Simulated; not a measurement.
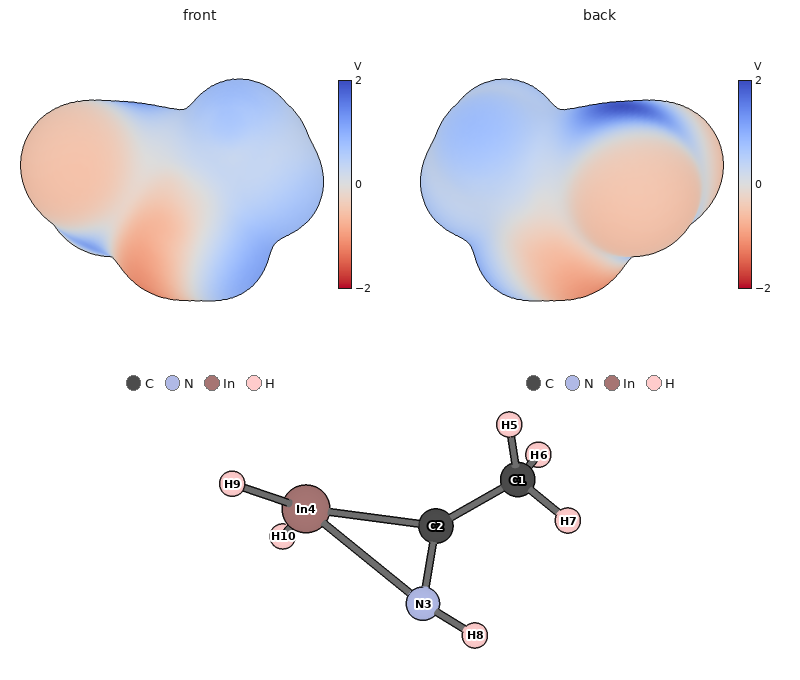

The picture shows: C2H6InN. The electrostatic potential painted on the density surface at 0.001 e/bohr³, seen from the front and from behind; red is negative and blue positive. The bare structure is drawn below in the same view.

Geometry: PBE0-D4/def2-TZVP; core potentials replace the inner electrons of In.

All numbers below come from an electronic-structure code, RKS PBE0-D4/def2-TZVPP.

The calculation's input:

```
crystal:
  periodic: [false, false, false]
  atoms:
    - {symbol: C, position_ang: [1.283319, -0.841904, -0.015540]}
    - {symbol: C, position_ang: [-0.047898, -0.182048, 0.027276]}
    - {symbol: N, position_ang: [-1.165183, -0.765709, 0.206668]}
    - {symbol: In, position_ang: [-0.989098, 1.756716, -0.127677]}
    - {symbol: H, position_ang: [1.934200, -0.425390, 0.758585]}
    - {symbol: H, position_ang: [1.770487, -0.643302, -0.974506]}
    - {symbol: H, position_ang: [1.203351, -1.926476, 0.128415]}
    - {symbol: H, position_ang: [-1.110280, -1.785108, 0.330020]}
    - {symbol: H, position_ang: [-1.295583, 2.596655, 1.340932]}
    - {symbol: H, position_ang: [-1.583324, 2.216557, -1.674164]}
basis:
  gaussian: {orbitals: def2-TZVPP}
hamiltonian: {xc: pbe0, dispersion: d4}
output: {orbitals: {seedname: orbitals}}
```

Launched as:

```sh
dft run in.yaml --threads 4 --pin off --events-out ev --progress --plain --max-ram 10444MiB
```

Q: Where is the surface potential most negative and most positive?

A: The most negative region (about −1.1 V, or −25 kcal/mol for a unit charge) lies over N3, the most positive (about +1.8 V, or +42 kcal/mol for a unit charge) over In4. N3 is a likely acceptor of a hydrogen bond.

Run time: the PBE0-D4/def2-TZVPP single point behind this (10 atoms in its input) took 3.9 s of wall time on 4 threads of Arm Neoverse N1. The host was shared, and the program was a development build.
